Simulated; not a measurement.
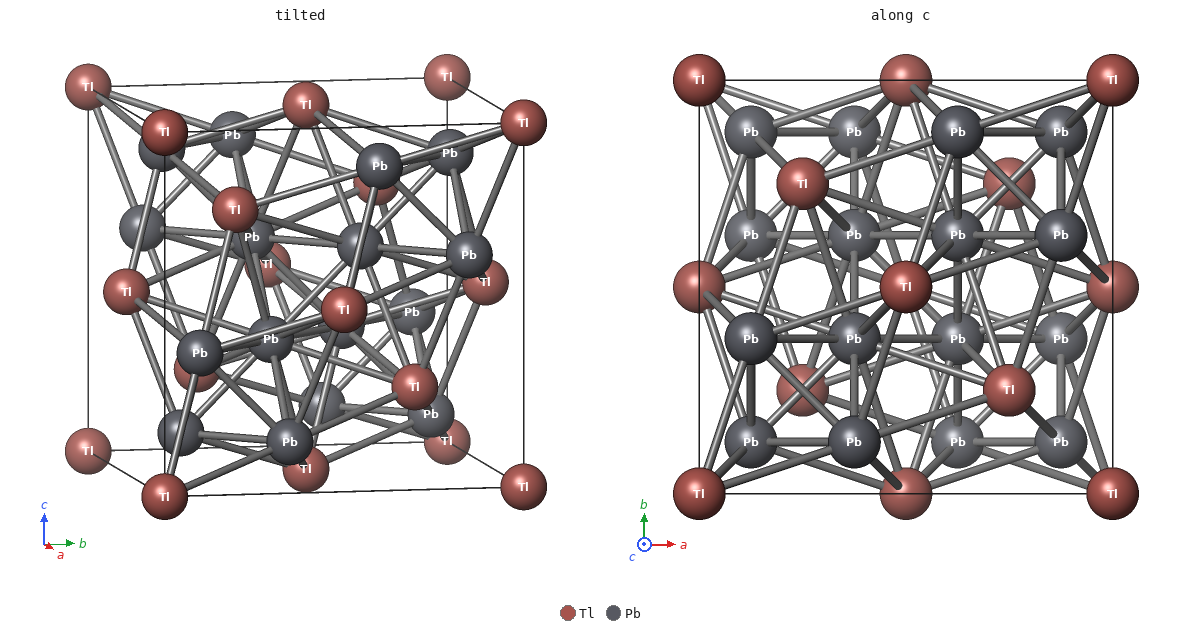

Ball-and-stick drawing of the structure, looking slightly off an axis and along the c axis. The conventional unit cell is drawn as a box.

TlPb2, cubic Laves phase (C15, MgCu₂ type), space group Fd-3m (No. 227), a = 9.370 Å, b = 9.370 Å, c = 9.370 Å, α = 90.00°, β = 90.00°, γ = 90.00°. The structure was taken from a structure type filled with these elements by a generator (whether the compound takes this form wasn't checked). Earlier steps of the study, as a rule a relaxation of our own, may have changed the cell and positions, so they can lie some per cent off the listed ones. A calculation with the program used it as input.

This one geometry was computed with an electronic-structure code (DFT, plane waves, PAW) at three levels of theory: PBE, r2SCAN and LDA.

Question: Which level gives the highest pressure at this volume, and what does that say about its equilibrium volume?

Answer: Highest: PBE (0.0 GPa), which points to the largest equilibrium volume. Lowest, with the smallest volume: LDA (-3.6 GPa). Levels within 0.5 GPa of each other can't be told apart.

Question: How does the band gap change with the level of theory?

Answer: All levels give a metal.

Question: Collect the results in a table.

Answer:
| level | cutoff (eV) | k-mesh of the run's cell | gap (eV) | pressure (GPa) |
| --- | --- | --- | --- | --- |
| PBE | 420 | 8×8×8 | metal | 0.0 |
| r2SCAN | 500 | 8×8×8 | metal | -1.0 |
| LDA | 420 | 8×8×8 | metal | -3.6 |

Gaps are taken on the k-mesh, the band path or extra points of each run.

Wall time of the runs with 6 atoms in the input: PBE single point, 18 s; LDA single point, 18 s; r2SCAN single point, 29 s. They ran on 4 threads of Arm Neoverse V2. Launch command: `dft run input.yaml --threads 4 --pin off --max-ram 8192MiB --backend cpu --events-out ev --progress --plain --runs-dir out`. The times give a sense of scale, and aren't a controlled comparison. The hosts were shared, so the times are rough. The program was a development build.
